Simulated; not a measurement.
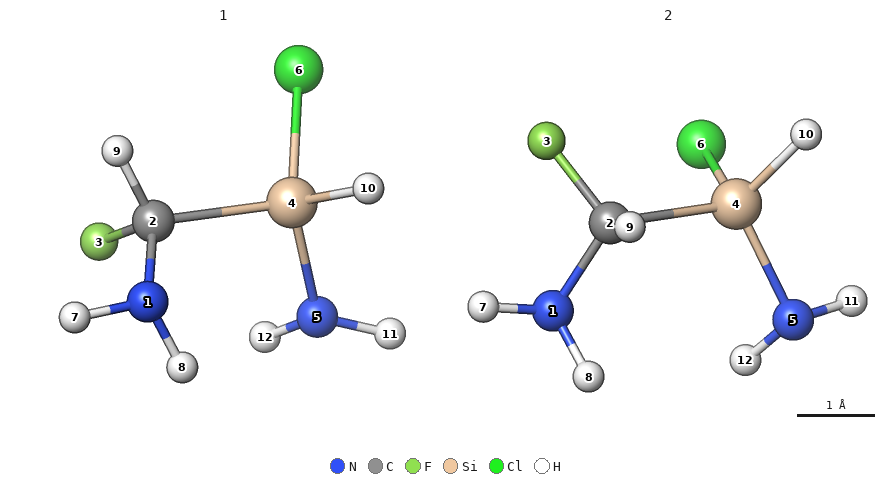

Two geometries of CH6ClFN2Si, drawn at one scale. One is the start of a relaxation, the other its converged end. The picture is a ball-and-stick view, seen from a free direction.

Method: RKS PBE-D4/def2-SVP. Set-up: no spin polarisation; force threshold 0.015 eV/Å; at most 40 steps.

Which one is relaxed?

Answer. Structure 1 is the relaxed one. The run was meant to prepare an end point of a later path (torsion) calculation, from a guessed geometry; whether the relaxed structure still is that end point isn't judged here. The atom that moves furthest after the best rigid fit is F3 (1.93 Å). By element the largest moves are F 1.93 Å, H 1.63 Å, Cl 1.39 Å, N 1.11 Å, C 0.36 Å, Si 0.12 Å. Some distances before and after: C2–F3 1.363 → 1.453 Å, Si4–H10 1.440 → 1.496 Å, C2–Si4 1.944 → 1.911 Å, N5–H12 0.993 → 1.026 Å. Among the angles between lasting bonds that change: Si4–N5–H11 102.8° → 120.3°, N5–Si4–Cl6 105.4° → 116.0°, C2–Si4–N5 110.3° → 102.2°. Among other motions, groups turn about C2–Si4 by about 110°. After 26 accepted moves (27 points after the start) the energy has fallen by 0.892 eV. The largest force component goes from 1.7 to 0.013 eV/Å. The line search rejected the trial step at point 18 of the run, counted from 0. The run took 88 s on 2 threads of Arm Neoverse V1 (shared host), peak memory 0.19 GiB.
